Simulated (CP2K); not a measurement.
# Oxalic acid: bond lengths and angles

Oxalic acid (C₂H₂O₄), its geometry optimised with PBE in CP2K. Hydrogen atoms carry no label.

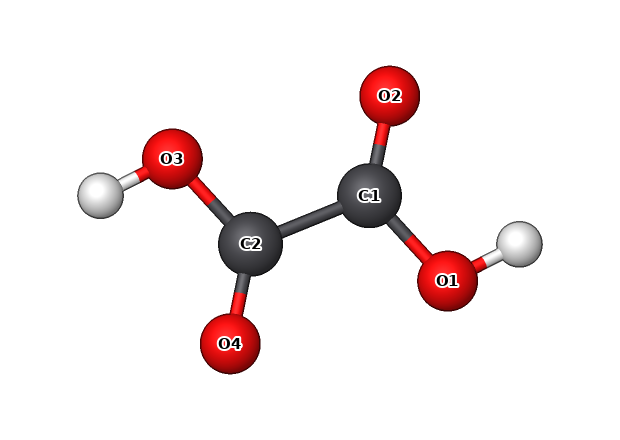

All atoms other than hydrogen lie in one plane, to within 0.01 Å. Among the bonds without hydrogen the shortest is a C–O bond with 1.216 Å, the longest a C–C bond with 1.557 Å.

| bond | length (Å) |
| --- | --- |
| O1–C1 | 1.362 |
| C1–O2 | 1.216 |
| C1–C2 | 1.557 |
| C2–O3 | 1.362 |
| C2–O4 | 1.216 |

```
   angle  degrees
O1–C1–O2    124.8
O1–C1–C2    110.2
O2–C1–C2    125.0
C1–C2–O3    110.2
C1–C2–O4    125.0
O3–C2–O4    124.8
```

The run (CP2K, relaxation, PBE, C2H2O4, 8 atoms, basis TZV2P-MOLOPT) took 65 s on 4 threads of Arm Neoverse V2, shared host.
